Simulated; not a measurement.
# FH5O3W: molecular dynamics, part 2 of 2

The plan is to follow the molecule's vibrations and see whether its bonds hold. The start is relaxed first. Runs: 100 steps of 0.25 fs at constant energy, with velocities drawn for 700 K; 100 steps of 0.25 fs at constant energy, with velocities drawn for 300 K; 100 steps of 0.5 fs at constant energy, with velocities drawn for 200 K.

RKS PBE/def2-SVP. Earlier steps stand in the parts before.

### Step 8. More of the same log: dynamics from the start

The log, continued (excerpt; [...] marks lines left out):

```text
md step    50: t =    12.50 fs  T =   171.9 K  F+E_penalty+E_count = -10753.72069467 eV  E_kin = 0.177763 eV  conserved = -10753.54293151 eV  (35 SCF iters)
[...]
md step    62: t =    15.50 fs  T =    77.9 K  F+E_penalty+E_count = -10753.62307606 eV  E_kin = 0.080521 eV  conserved = -10753.54255527 eV  (34 SCF iters)
[...]
md step    74: t =    18.50 fs  T =   170.4 K  F+E_penalty+E_count = -10753.71908556 eV  E_kin = 0.176192 eV  conserved = -10753.54289339 eV  (35 SCF iters)
[...]
md step    86: t =    21.50 fs  T =   131.1 K  F+E_penalty+E_count = -10753.67813258 eV  E_kin = 0.135536 eV  conserved = -10753.54259662 eV  (34 SCF iters)
[...]
md step    98: t =    24.50 fs  T =   246.7 K  F+E_penalty+E_count = -10753.79805764 eV  E_kin = 0.255112 eV  conserved = -10753.54294598 eV  (35 SCF iters)
[...]
Atom 0 at     0.495907    -0.140769    -0.227572 Å, force     0.176958    -0.392682    -0.627223 eV/Å
Atom 1 at     0.220298    -0.005456     1.445875 Å, force     0.018303     0.159133     0.198344 eV/Å
Atom 2 at     2.313313    -0.374049     0.348147 Å, force    -0.449840     0.020441    -0.270767 eV/Å
Atom 3 at     2.710716    -0.504145     1.219611 Å, force     0.209150     0.008728     0.349157 eV/Å
Atom 4 at     0.501179     1.748500    -0.166083 Å, force    -0.029233    -0.073797     0.007983 eV/Å
Atom 5 at    -1.159996     0.017028     0.172885 Å, force     0.030633     0.036649     0.049200 eV/Å
Atom 6 at     0.088939    -1.974135    -0.095433 Å, force    -0.479580    -0.176571     0.201391 eV/Å
Atom 7 at    -0.799346    -2.397893    -0.052533 Å, force     0.494951     0.145009    -0.094869 eV/Å
Atom 8 at    -0.183564    -0.003941    -2.039683 Å, force     0.008780     0.438232     0.171759 eV/Å
Atom 9 at    -0.846444     0.623571    -2.389978 Å, force     0.019876    -0.165142     0.015026 eV/Å
Dipole moment:    -0.158442    -0.341513     0.010985 e Å
```

It took 2.1 min on 2 threads of Intel Xeon 6975P-C (Granite Rapids), shared host; peak memory 0.17 GiB.

### Step 9. The trajectory

One step in 8; energies are changes from step 0:

```tsv
time (fs)	T (K)	potential energy change (meV/atom)	total energy change (meV/atom)
0.0	300	0.0	0.00
2.0	223	8.0	0.03
4.0	202	10.2	0.03
6.0	225	7.8	0.01
8.0	141	16.5	0.03
10.0	122	18.5	0.03
12.0	175	12.9	0.00
14.0	111	19.5	0.03
16.0	91	21.7	0.03
18.0	168	13.7	0.01
20.0	139	16.6	0.03
22.0	146	16.0	0.03
24.0	237	6.5	0.01
25.0	245	5.7	0.00
```

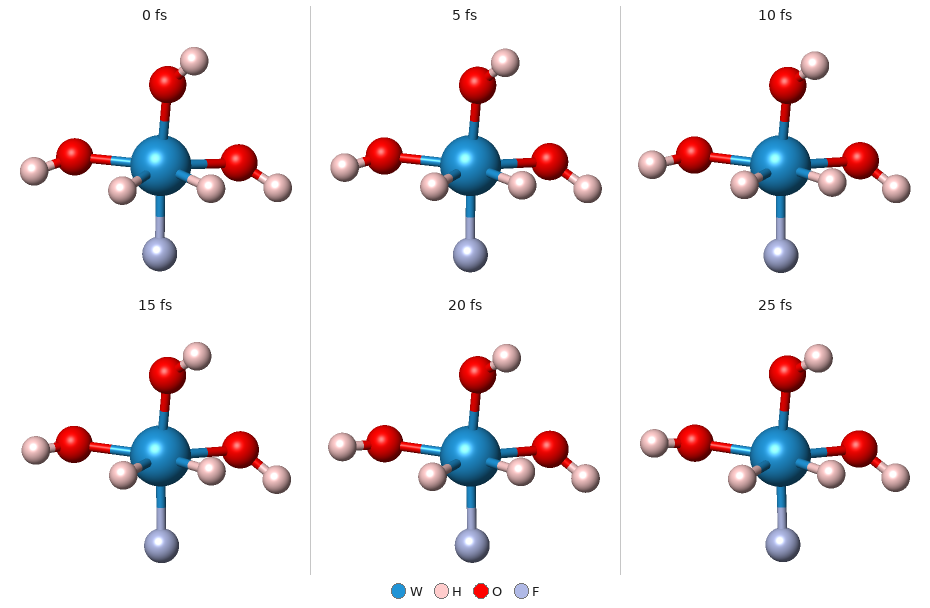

The system at six times, viewed from a chosen angle. Sticks join atoms within a bonding distance in each frame.

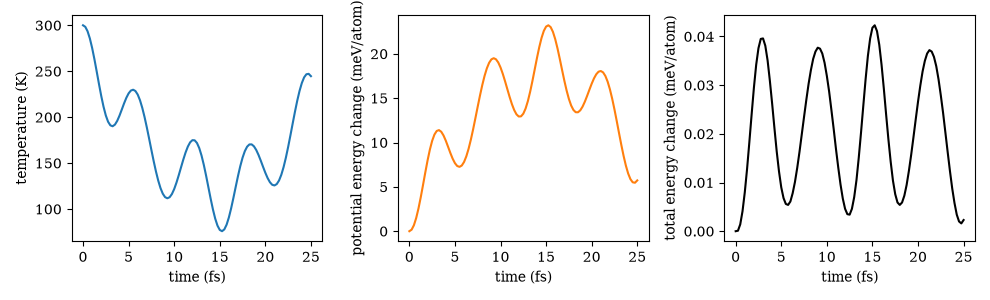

Time series of the run, each on its own scale.

### Step 10. Frames from the trajectory

Extended XYZ, with forces in eV/Å:

```xyz
10
time_fs=3.0 T=191 dE=0.1130
W     0.492   -0.156   -0.234    0.061    0.305   -0.852
H     0.207   -0.019    1.409   -0.049    0.203    0.552
O     2.312   -0.310    0.376   -1.439   -0.356   -2.381
H     2.702   -0.174    1.207    1.186    0.394    2.407
F     0.567    1.748   -0.155   -0.063   -0.346    0.060
H    -1.170    0.069    0.168    0.237    0.089   -0.033
O     0.067   -1.958   -0.071   -1.059   -1.073    0.065
H    -0.745   -2.541   -0.023    1.059    0.752   -0.077
O    -0.190    0.062   -2.036   -0.437    0.465    0.024
H    -0.925    0.635   -2.367    0.504   -0.434    0.235
10
time_fs=6.2 T=218 dE=0.0844
W     0.493   -0.155   -0.231   -0.021    0.546   -1.337
H     0.188   -0.064    1.401   -0.027    0.325    0.732
O     2.319   -0.322    0.363   -0.110    0.132    0.781
H     2.714   -0.220    1.266   -0.232   -0.077   -0.711
F     0.559    1.760   -0.158   -0.119   -0.647    0.104
H    -1.185    0.023    0.166    0.343    0.194   -0.055
O     0.068   -1.952   -0.075   -0.020   -0.511   -0.019
H    -0.735   -2.499   -0.023    0.030   -0.014   -0.023
O    -0.194    0.050   -2.050    0.144    0.149    0.510
H    -0.904    0.640   -2.368    0.013   -0.098    0.018
10
time_fs=9.5 T=113 dE=0.1939
W     0.493   -0.153   -0.230   -0.078    0.710   -1.169
H     0.167   -0.093    1.428    0.110    0.360    0.315
O     2.325   -0.332    0.354    0.343    0.207    2.126
H     2.721   -0.266    1.300   -0.762   -0.140   -2.031
F     0.551    1.768   -0.161   -0.155   -0.847    0.116
H    -1.184   -0.014    0.162    0.272    0.285   -0.034
O     0.068   -1.949   -0.078    1.254    0.224   -0.126
H    -0.726   -2.459   -0.025   -1.234   -0.859    0.054
O    -0.198    0.039   -2.060    0.776   -0.288    0.972
H    -0.882    0.640   -2.368   -0.525    0.349   -0.224
10
time_fs=12.5 T=172 dE=0.1325
W     0.493   -0.151   -0.229    0.041    0.819   -0.782
H     0.153   -0.103    1.467    0.253    0.350   -0.219
O     2.331   -0.341    0.355   -0.703    0.076   -0.047
H     2.698   -0.315    1.254    0.169    0.006    0.145
F     0.543    1.772   -0.162   -0.170   -0.913    0.105
H    -1.171   -0.036    0.157    0.084    0.337    0.027
O     0.075   -1.946   -0.081   -0.221   -0.833   -0.022
H    -0.760   -2.453   -0.025    0.242    0.081   -0.053
O    -0.198    0.027   -2.064    0.281    0.210    0.817
H    -0.881    0.653   -2.376    0.025   -0.133    0.029
10
time_fs=15.5 T=78 dE=0.2301
W     0.494   -0.149   -0.228    0.231    0.766   -0.516
H     0.149   -0.099    1.497    0.326    0.315   -0.564
O     2.333   -0.349    0.356   -1.690    0.115   -2.327
H     2.683   -0.364    1.216    1.110   -0.034    2.429
F     0.534    1.772   -0.164   -0.166   -0.873    0.086
H    -1.155   -0.043    0.153   -0.149    0.342    0.102
O     0.080   -1.947   -0.085   -1.109   -1.318    0.065
H    -0.787   -2.445   -0.026    1.131    0.581   -0.122
O    -0.196    0.017   -2.064   -0.134    0.633    0.618
H    -0.879    0.660   -2.383    0.450   -0.528    0.229
10
time_fs=18.8 T=168 dE=0.1363
W     0.494   -0.146   -0.228    0.278    0.466   -0.445
H     0.161   -0.079    1.503    0.304    0.262   -0.608
O     2.327   -0.357    0.347   -0.170   -0.029    0.973
H     2.708   -0.418    1.263   -0.269    0.082   -0.853
F     0.523    1.767   -0.165   -0.142   -0.711    0.067
H    -1.144   -0.034    0.153   -0.303    0.283    0.142
O     0.080   -1.956   -0.089    0.210   -0.309    0.024
H    -0.771   -2.414   -0.034   -0.184   -0.192   -0.043
O    -0.194    0.009   -2.061    0.330    0.217    0.759
H    -0.860    0.645   -2.382   -0.053   -0.069   -0.016
10
time_fs=22.0 T=146 dE=0.1599
W     0.495   -0.143   -0.227    0.222    0.032   -0.521
H     0.188   -0.045    1.480    0.183    0.205   -0.304
O     2.319   -0.365    0.342    0.495   -0.224    2.083
H     2.725   -0.468    1.280   -0.792    0.254   -1.968
F     0.512    1.758   -0.166   -0.093   -0.428    0.043
H    -1.148   -0.012    0.161   -0.211    0.169    0.116
O     0.082   -1.966   -0.092    1.211    0.492    0.034
H    -0.764   -2.392   -0.043   -1.188   -0.708    0.004
O    -0.191    0.002   -2.052    0.699   -0.154    0.777
H    -0.843    0.628   -2.381   -0.526    0.362   -0.263
10
time_fs=25.0 T=245 dE=0.0573
W     0.496   -0.141   -0.228    0.177   -0.393   -0.627
H     0.220   -0.005    1.446    0.018    0.159    0.198
O     2.313   -0.374    0.348   -0.450    0.020   -0.271
H     2.711   -0.504    1.220    0.209    0.009    0.349
F     0.501    1.748   -0.166   -0.029   -0.074    0.008
H    -1.160    0.017    0.173    0.031    0.037    0.049
O     0.089   -1.974   -0.095   -0.480   -0.177    0.201
H    -0.799   -2.398   -0.052    0.495    0.145   -0.095
O    -0.184   -0.004   -2.040    0.009    0.438    0.172
H    -0.846    0.624   -2.390    0.020   -0.165    0.015
```

On run 2: The temperature starts at 300 K and averages 151 K in the second half, where it ranges from 76 to 247 K. About half is expected from a start at a minimum: kinetic energy passes into potential energy until both shares match. The total energy strays from its start by at most 0.04 meV/atom, 0.2 % of the mean kinetic energy, so a step of 0.25 fs is short enough over this time. No bond forms or breaks.

### Step 11. Run 3

100 steps of 0.5 fs at constant energy, with velocities drawn for 200 K, from the relaxed start. H is given a mass of 10 u.

File input.yaml:

```yaml
crystal:
  periodic: [false, false, false]
  atoms:
    - { symbol: W, position_ang: [0.491869, -0.157008, -0.236192] }
    - { symbol: H, position_ang: [0.223516, 0.031125, 1.43935] }
    - { symbol: O, position_ang: [2.299965, -0.301828, 0.378131] }
    - { symbol: H, position_ang: [2.730407, -0.119518, 1.232485] }
    - { symbol: F, position_ang: [0.573518, 1.735563, -0.151416] }
    - { symbol: H, position_ang: [-1.145012, 0.116527, 0.167433] }
    - { symbol: O, position_ang: [0.06122, -1.968597, -0.06829] }
    - { symbol: H, position_ang: [-0.715054, -2.551878, -0.025268] }
    - { symbol: O, position_ang: [-0.187276, 0.075343, -2.022753] }
    - { symbol: H, position_ang: [-0.926654, 0.613671, -2.35798] }
basis:
  gaussian: { orbitals: def2-SVP }
hamiltonian:
  xc: pbe
md:
  timestep: 0.5
  n_steps: 100
  ensemble: nve
  temperature: 200.0
  initial_velocities: maxwell_boltzmann
  seed: 742663
  masses: [{ species: H, mass: 10.0 }]
```

Run with:

```
> dft run input.yaml --threads 2 --pin off --max-ram 3072MiB --backend cpu --events-out ev --progress --plain --runs-dir out
```

What it wrote (excerpt; [...] marks lines left out):

```text
Warning: RAYON_NUM_THREADS=2 ignored (pool sized by the plan → 2); use --threads N
[...]
[... 1 set-up line as earlier in the session ...]
[...]
1174 factors; their error is unknown
[...]
mean field -10753.85319027 eV, -395.1968155189 hartree, gradient 5.8e-5 eV, S^2 0.000000; 0 other end points of the search recorded, 0 dependent functions left out
[...]
reference -10753.85326192 eV, -395.1968181520 hartree; 26, 26 occupied and 87, 87 virtual orbitals, 1174 factors
md step     0: t =     0.00 fs  T =   200.0 K  F+E_penalty+E_count = -10753.85319027 eV  E_kin = 0.206816 eV  conserved = -10753.64637427 eV  (32 SCF iters)
[...]
md step    12: t =     6.00 fs  T =   131.7 K  F+E_penalty+E_count = -10753.78235680 eV  E_kin = 0.136160 eV  conserved = -10753.64619644 eV  (35 SCF iters)
[...]
md step    24: t =    12.00 fs  T =    93.0 K  F+E_penalty+E_count = -10753.74247620 eV  E_kin = 0.096213 eV  conserved = -10753.64626281 eV  (34 SCF iters)
[...]
md step    36: t =    18.00 fs  T =    88.1 K  F+E_penalty+E_count = -10753.73726287 eV  E_kin = 0.091053 eV  conserved = -10753.64621030 eV  (34 SCF iters)
[...]
md step    48: t =    24.00 fs  T =   128.8 K  F+E_penalty+E_count = -10753.77954924 eV  E_kin = 0.133232 eV  conserved = -10753.64631760 eV  (35 SCF iters)
md step    49: t =    24.50 fs  T =   125.0 K  F+E_penalty+E_count = -10753.77556507 eV  E_kin = 0.129267 eV  conserved = -10753.64629782 eV  (35 SCF iters)
```

### Step 12. The output, continued: dynamics from the start

Output, continued (excerpt; [...] marks lines left out):

```text
md step    50: t =    25.00 fs  T =   120.5 K  F+E_penalty+E_count = -10753.77091661 eV  E_kin = 0.124641 eV  conserved = -10753.64627606 eV  (33 SCF iters)
[...]
md step    62: t =    31.00 fs  T =    93.9 K  F+E_penalty+E_count = -10753.74343578 eV  E_kin = 0.097145 eV  conserved = -10753.64629074 eV  (33 SCF iters)
[...]
md step    74: t =    37.00 fs  T =    46.4 K  F+E_penalty+E_count = -10753.69416190 eV  E_kin = 0.047983 eV  conserved = -10753.64617899 eV  (34 SCF iters)
[...]
md step    86: t =    43.00 fs  T =    91.8 K  F+E_penalty+E_count = -10753.74126659 eV  E_kin = 0.094979 eV  conserved = -10753.64628778 eV  (34 SCF iters)
[...]
md step    98: t =    49.00 fs  T =   127.1 K  F+E_penalty+E_count = -10753.77761751 eV  E_kin = 0.131403 eV  conserved = -10753.64621406 eV  (33 SCF iters)
[...]
Atom 0 at     0.490081    -0.166768    -0.228425 Å, force    -0.528064     0.246466    -0.471795 eV/Å
Atom 1 at     0.329565     0.129068     1.449887 Å, force    -0.100829    -0.008833    -0.036026 eV/Å
Atom 2 at     2.285784    -0.306426     0.404847 Å, force    -0.229949    -0.280377    -1.255594 eV/Å
Atom 3 at     2.648799    -0.085270     1.252730 Å, force     0.545398     0.286863     1.193103 eV/Å
Atom 4 at     0.547292     1.745308    -0.277592 Å, force     0.122780    -0.385433     0.182488 eV/Å
Atom 5 at    -1.101815     0.103930     0.264001 Å, force    -0.181943     0.045881     0.027000 eV/Å
Atom 6 at     0.030417    -1.971416    -0.110505 Å, force     0.559126     0.477653     0.143431 eV/Å
Atom 7 at    -0.652259    -2.648163    -0.081654 Å, force    -0.374317    -0.280744    -0.019576 eV/Å
Atom 8 at    -0.239663     0.069692    -2.016838 Å, force     0.691564    -0.714216     0.488954 eV/Å
Atom 9 at    -0.818606     0.772186    -2.316690 Å, force    -0.503765     0.612741    -0.251985 eV/Å
Dipole moment:    -0.148463    -0.442956     0.064312 e Å
```

Wall time 2 min (2 threads of Intel Xeon 6975P-C (Granite Rapids), shared host); peak memory 0.17 GiB.

### Step 13. The trajectory

The trajectory, every 8 steps (energies from step 0):

```tsv
time (fs)	T (K)	potential energy change (meV/atom)	total energy change (meV/atom)
0.0	200	0.0	0.00
4.0	157	4.5	0.01
8.0	120	8.3	0.01
12.0	93	11.1	0.01
16.0	71	13.3	0.02
20.0	115	8.8	0.01
24.0	129	7.4	0.01
28.0	97	10.6	0.02
32.0	91	11.3	0.01
36.0	55	15.1	0.02
40.0	52	15.3	0.02
44.0	104	9.9	0.01
48.0	123	8.0	0.01
50.0	133	6.9	0.02
```

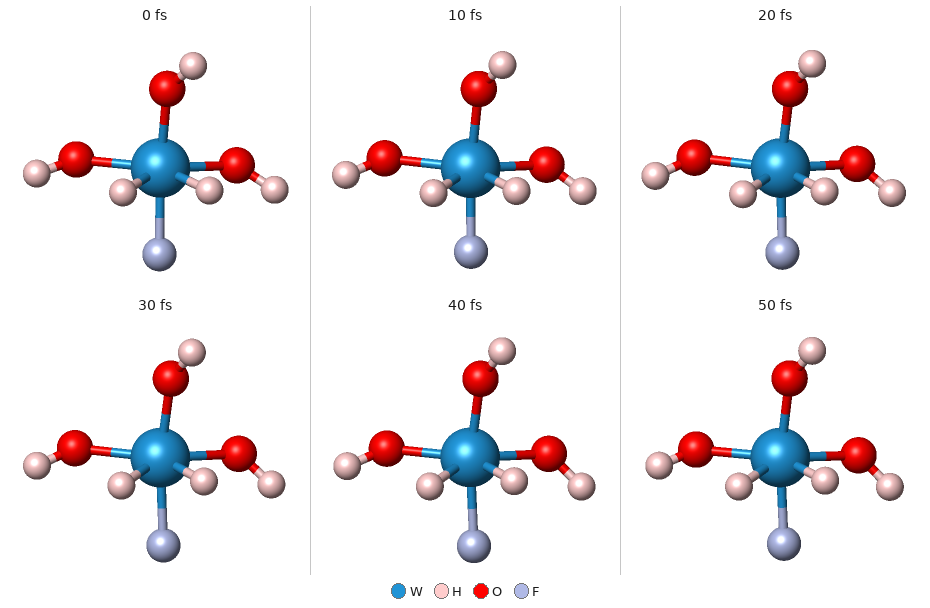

Six frames of the run, seen from a chosen angle. Sticks join atoms within a bonding distance in each frame.

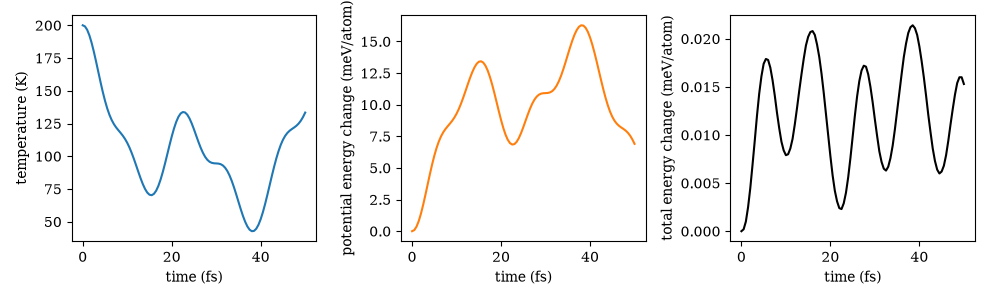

Time series of the run, each on its own scale.

### Step 14. Positions and forces

Extended XYZ, with forces in eV/Å:

```xyz
10
time_fs=6.0 T=132 dE=0.0708
W     0.489   -0.153   -0.237    0.790   -1.403    0.197
H     0.229    0.044    1.419   -0.024    0.021    0.327
O     2.320   -0.319    0.403   -0.999   -0.110   -1.215
H     2.730   -0.107    1.237    0.426    0.203    0.956
F     0.561    1.699   -0.172    0.106    1.171    0.071
H    -1.125    0.117    0.207   -0.127    0.002   -0.083
O     0.051   -1.967   -0.092    0.513    0.475    0.040
H    -0.700   -2.559   -0.026   -0.515   -0.439    0.027
O    -0.196    0.068   -2.013    0.651   -0.535    0.102
H    -0.898    0.625   -2.338   -0.822    0.615   -0.422
10
time_fs=12.5 T=88 dE=0.1159
W     0.488   -0.151   -0.238    1.086   -1.987    0.467
H     0.233    0.058    1.409    0.009    0.032    0.520
O     2.321   -0.338    0.407   -0.208    0.410    0.323
H     2.741   -0.087    1.268   -0.374   -0.248   -0.637
F     0.550    1.683   -0.193    0.171    1.847    0.098
H    -1.109    0.117    0.246   -0.236   -0.004   -0.183
O     0.048   -1.957   -0.116   -0.318   -0.426    0.250
H    -0.699   -2.579   -0.026    0.238    0.164   -0.068
O    -0.195    0.050   -2.003   -0.519    0.398   -0.761
H    -0.891    0.655   -2.330    0.151   -0.185   -0.009
10
time_fs=19.0 T=101 dE=0.1020
W     0.490   -0.154   -0.238    0.723   -1.272    0.539
H     0.238    0.074    1.418    0.086    0.010    0.343
O     2.315   -0.347    0.416    0.027    0.553    0.579
H     2.740   -0.077    1.278   -0.542   -0.364   -0.935
F     0.542    1.704   -0.212    0.171    1.074    0.079
H    -1.101    0.116    0.278   -0.178   -0.020   -0.281
O     0.040   -1.955   -0.134   -0.286   -0.441    0.340
H    -0.692   -2.595   -0.029    0.258    0.216   -0.097
O    -0.203    0.041   -2.010   -0.578    0.588   -0.631
H    -0.882    0.680   -2.324    0.319   -0.344    0.063
10
time_fs=25.0 T=121 dE=0.0823
W     0.492   -0.159   -0.236    0.045   -0.166    0.388
H     0.246    0.088    1.440    0.146   -0.034   -0.028
O     2.309   -0.345    0.434   -0.696    0.057   -1.027
H     2.721   -0.079    1.260    0.190    0.123    0.602
F     0.538    1.744   -0.228    0.150   -0.234    0.070
H    -1.101    0.116    0.298   -0.025   -0.034   -0.347
O     0.028   -1.962   -0.143    0.570    0.497    0.248
H    -0.678   -2.604   -0.035   -0.445   -0.379   -0.006
O    -0.222    0.043   -2.028    0.568   -0.319    0.391
H    -0.866    0.694   -2.318   -0.504    0.489   -0.292
10
time_fs=31.0 T=94 dE=0.1098
W     0.495   -0.164   -0.234   -0.735    0.891    0.168
H     0.259    0.102    1.460    0.168   -0.072   -0.312
O     2.289   -0.341    0.433   -0.258    0.004   -0.915
H     2.707   -0.078    1.257    0.205    0.131    0.608
F     0.536    1.779   -0.243    0.128   -1.145    0.080
H    -1.101    0.114    0.305    0.050   -0.033   -0.353
O     0.025   -1.961   -0.146    0.262    0.124    0.320
H    -0.675   -2.623   -0.042   -0.095   -0.026   -0.066
O    -0.231    0.041   -2.041    0.456   -0.082    0.597
H    -0.863    0.721   -2.319   -0.182    0.208   -0.124
10
time_fs=37.5 T=44 dE=0.1616
W     0.496   -0.168   -0.232   -1.472    1.471   -0.174
H     0.280    0.114    1.470    0.133   -0.081   -0.403
O     2.265   -0.334    0.414    1.201    0.361    0.785
H     2.697   -0.074    1.272   -0.458   -0.298   -0.808
F     0.538    1.795   -0.257    0.115   -1.464    0.108
H    -1.101    0.110    0.300    0.002   -0.011   -0.275
O     0.028   -1.958   -0.142   -0.308   -0.614    0.394
H    -0.675   -2.643   -0.051    0.453    0.537   -0.136
O    -0.232    0.038   -2.041   -0.316    0.799    0.240
H    -0.864    0.756   -2.325    0.650   -0.701    0.268
10
time_fs=44.0 T=104 dE=0.0995
W     0.494   -0.168   -0.230   -1.339    1.073   -0.425
H     0.305    0.123    1.465    0.026   -0.057   -0.298
O     2.267   -0.321    0.409    0.771    0.066    0.033
H     2.672   -0.079    1.262   -0.018   -0.044   -0.015
F     0.542    1.781   -0.269    0.113   -1.204    0.151
H    -1.099    0.107    0.284   -0.087    0.021   -0.129
O     0.025   -1.966   -0.129    0.379    0.212    0.242
H    -0.661   -2.645   -0.066   -0.172   -0.064   -0.046
O    -0.238    0.053   -2.033    0.169    0.153    0.419
H    -0.843    0.767   -2.322    0.158   -0.157    0.070
10
time_fs=50.0 T=133 dE=0.0691
W     0.490   -0.167   -0.228   -0.528    0.246   -0.472
H     0.330    0.129    1.450   -0.101   -0.009   -0.036
O     2.286   -0.306    0.405   -0.230   -0.280   -1.256
H     2.649   -0.085    1.253    0.545    0.287    1.193
F     0.547    1.745   -0.278    0.123   -0.385    0.182
H    -1.102    0.104    0.264   -0.182    0.046    0.027
O     0.030   -1.971   -0.111    0.559    0.478    0.143
H    -0.652   -2.648   -0.082   -0.374   -0.281   -0.020
O    -0.240    0.070   -2.017    0.692   -0.714    0.489
H    -0.819    0.772   -2.317   -0.504    0.613   -0.252
```

Reading of run 3. The temperature starts at 200 K and averages 89 K in the second half, where it ranges from 43 to 133 K; a mean near half the start is what vibrations about a minimum give, since they share energy equally between motion and strain. The total energy strays from its start by at most 0.02 meV/atom, 0.2 % of the mean kinetic energy, which is good for a step of 0.5 fs. No bond forms or breaks.

### Step 15. Summary of results

This closing draws on all 2 parts.

| quantity | value |
| --- | --- |
| relaxation of the start | 15 moves, 2.364 eV lower |
| run 1: length | 100 steps of 0.25 fs |
| run 1: temperature, first and last step | 700 and 396 K |
| run 1: temperature, second half | mean 345 K, from 247 to 399 K |
| run 1: potential energy, second half | +37 meV/atom from this run's first step |
| run 1: largest change of the total energy | 0.03 meV/atom |
| run 1: bonds formed or broken | 0 |
| run 2: length | 100 steps of 0.25 fs |
| run 2: temperature, first and last step | 300 and 245 K |
| run 2: temperature, second half | mean 151 K, from 76 to 247 K |
| run 2: potential energy, second half | +15 meV/atom from this run's first step |
| run 2: largest change of the total energy | 0.04 meV/atom |
| run 2: bonds formed or broken | 0 |
| run 3: length | 100 steps of 0.5 fs |
| run 3: temperature, first and last step | 200 and 133 K |
| run 3: temperature, second half | mean 89 K, from 43 to 133 K |
| run 3: potential energy, second half | +11 meV/atom from this run's first step |
| run 3: largest change of the total energy | 0.02 meV/atom |
| run 3: bonds formed or broken | 0 |

**Reading.** Mean temperatures of the second halves: 345 K, 151 K, 89 K. No bond formed or broke in any run. Averages from a run of 50 fs with 10 atoms are rough.
